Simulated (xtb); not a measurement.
**C2H7AsOSi: energy and gradient calculation**

System: C2H7AsOSi.
Method: GFN-FF (xtb 6.7.1).

The geometry comes from this level: GFN2-xTB.

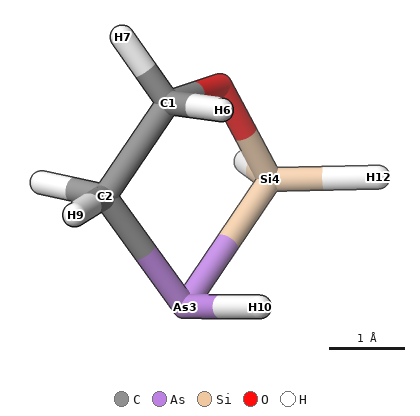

*The structure as given in the input (stick view, seen at a tilt; atoms are numbered from 1 in the order of the input).*

### Summary

| quantity | value |
| --- | --- |
| outcome | converged |
| total energy | −1.443915 hartree |
| dispersion energy | −0.007081 hartree |
| largest force | 1.440 eV/Å |
| dipole moment | 2.08 D |
| hardware | 1 thread of Intel Xeon (Sapphire Rapids), 64 GiB of memory available, shared host |
| peak memory | 0.069 GiB |

### Input (struc.tmol)
```
$coord
     -1.746333706289      0.323086475527      1.337340281136  c
      0.528348527184     -1.274204531313      2.098540861397  c
      3.399409428328     -0.601178572027     -0.236896066983  as
      0.232965436644      0.283232151559     -3.181070471889  si
     -2.179269961441      0.201784955588     -1.260390633342  o
     -1.427518011804      2.304010782927      1.886513590214  h
     -3.469385986723     -0.334330345969      2.282335624278  h
      0.044332974884     -3.279260641324      1.930185160954  h
      1.021982785459     -0.914986492283      4.071490524551  h
      3.593314225976      2.168441830747      0.477193640990  h
     -0.348748956300     -1.669573031107     -5.047212814479  h
      0.350922141343      2.792977417674     -4.358048594089  h
$end
```

### File input.inp
```
$chrg 0
$spin 0
$end
```

Command:
```bash
xtb struc.tmol -I input.inp --grad --gff --parallel 1 | tee out.txt
```

### Output
```
* xtb version 6.7.1
   ID    Z sym.   atoms
    1    6 c      1, 2
    2   33 as     3
    3   14 si     4
    4    8 o      5
    5    1 h      6-12

           -------------------------------------------------
          |                Calculation Setup                |
           -------------------------------------------------

          program call               : xtb struc.tmol -I input.inp --grad --gff --parallel 1
          coordinate file            : struc.tmol
          omp threads                :                     1

          ==================== Thresholds ====================
          CN  :   150.00000
          rep :   500.00000
          disp:  2500.00000
          HB1 :   250.00000
          HB2 :   450.00000

          Pauling EN used:
          Z : 1  EN :  2.20
          Z : 6  EN :  2.55
          Z : 8  EN :  3.44
          Z :14  EN :  1.90
          Z :33  EN :  2.18
          electric field strengths (au): 0.000

           -------------------------------------------------
          |           Force Field Initialization            |
           -------------------------------------------------

          distances ...
          ----------------------------------------
          generating topology and atomic info file ...
          pair mat ...
          computing topology distances matrix with Floyd-Warshall algo ...
          making topology EEQ charges ...
          #fragments for EEQ constrain: 1
          ----------------------------------------
          generating topology and atomic info file ...
          pair mat ...
          computing topology distances matrix with Floyd-Warshall algo ...
          making topology EEQ charges ...
          #fragments for EEQ constrain: 1
          rings ...
          # BATM   78
          # H in HB   3

  atom   neighbors  erfCN metchar sp-hybrid imet pi  qest     coordinates
    1  c       4    3.62   0.00         3    0    0   0.060   -1.746334    0.323086    1.337340
    2  c       4    3.49   0.00         3    0    0  -0.051    0.528349   -1.274205    2.098541
    3  as      3    2.82   0.02         3    0    0   0.043    3.399409   -0.601179   -0.236896
    4  si      4    3.56   0.08         3    0    0   0.180    0.232965    0.283232   -3.181070
    5  o       2    1.92   0.00         3    0    0  -0.370   -2.179270    0.201785   -1.260391
    6  h       1    0.97   0.01         0    0    0   0.033   -1.427518    2.304011    1.886514
    7  h       1    0.97   0.00         0    0    0   0.033   -3.469386   -0.334330    2.282336
    8  h       1    0.97   0.01         0    0    0   0.037    0.044333   -3.279261    1.930185
    9  h       1    0.97   0.00         0    0    0   0.037    1.021983   -0.914986    4.071491
   10  h       1    0.97   0.00         0    0    0   0.004    3.593314    2.168442    0.477194
   11  h       1    0.96   0.01         0    0    0  -0.003   -0.348749   -1.669573   -5.047213
   12  h       1    0.96   0.01         0    0    0  -0.003    0.350922    2.792977   -4.358049

          #atoms :   12
          #bonds :   12
          #angl  :   22
          #tors  :   27
          #nmol  :   1
          #optfrag :   1
           -------------------------------------------------
          |                   G F N - F F                   |
          |          A general generic force-field          |
          |                  Version 1.0.3                  |
           -------------------------------------------------
          Number of HB bonds (bound hydrogen)     30
          Number of HB bonds (unbound hydrogen)   6
          Number of XB bonds                      0

 E+G (total)                   0 d,  0 h,  0 min,  0.000 sec
 distance/D3 list               ...        0 min,  0.000 sec (  0.946%)
 non bonded repulsion           ...        0 min,  0.000 sec ( 14.409%)
 dCN                            ...        0 min,  0.000 sec (  4.004%)
 EEQ energy and q               ...        0 min,  0.000 sec (  8.483%)
 D3                             ...        0 min,  0.000 sec ( 13.679%)
 EEQ gradient                   ...        0 min,  0.000 sec (  4.359%)
 bonds                          ...        0 min,  0.000 sec (  9.353%)
 bend and torsion               ...        0 min,  0.000 sec ( 16.029%)
 bonded ATM                     ...        0 min,  0.000 sec (  9.373%)
 HB/XB (incl list setup)        ...        0 min,  0.000 sec ( 13.650%)

         :::::::::::::::::::::::::::::::::::::::::::::::::::::
         ::                     SUMMARY                     ::
         :::::::::::::::::::::::::::::::::::::::::::::::::::::
         :: total energy              -1.443914679712 Eh    ::
         :: gradient norm              0.040409632998 Eh/a0 ::
         ::.................................................::
         :: bond energy               -1.491602746833 Eh    ::
         :: angle energy               0.016460073865 Eh    ::
         :: torsion energy             0.004364858648 Eh    ::
         :: repulsion energy           0.086627504196 Eh    ::
         :: electrostat energy        -0.052554034697 Eh    ::
         :: dispersion energy         -0.007080829913 Eh    ::
         :: HB energy                  0.000000000000 Eh    ::
         :: XB energy                  0.000000000000 Eh    ::
         :: bonded atm energy         -0.000129504978 Eh    ::
         :: external energy            0.000000000000 Eh    ::
         :: add. restraining           0.000000000000 Eh    ::
         :: total charge               0.000000000000 e     ::
         :::::::::::::::::::::::::::::::::::::::::::::::::::::

           -------------------------------------------------
          |                Property Printout                |
           -------------------------------------------------

molecular dipole:
                 x           y           z       tot (Debye)
 q only:        0.799      -0.074       0.156       2.079

           -------------------------------------------------
          | TOTAL ENERGY               -1.443914679712 Eh   |
          | GRADIENT NORM               0.040409632998 Eh/α |
           -------------------------------------------------
########################################################################
[WARNING] Runtime exception occurred
-1- gfnff_setup: Could not read topology file.
########################################################################

------------------------------------------------------------------------
------------------------------------------------------------------------
 total:
 *  cpu-time:     0 d,  0 h,  0 min,  0.002 sec
 * ratio c/w:     0.999 speedup
 SCF:
 *  cpu-time:     0 d,  0 h,  0 min,  0.000 sec
 * ratio c/w:     0.999 speedup
```

### Standard error
```
normal termination of xtb
```
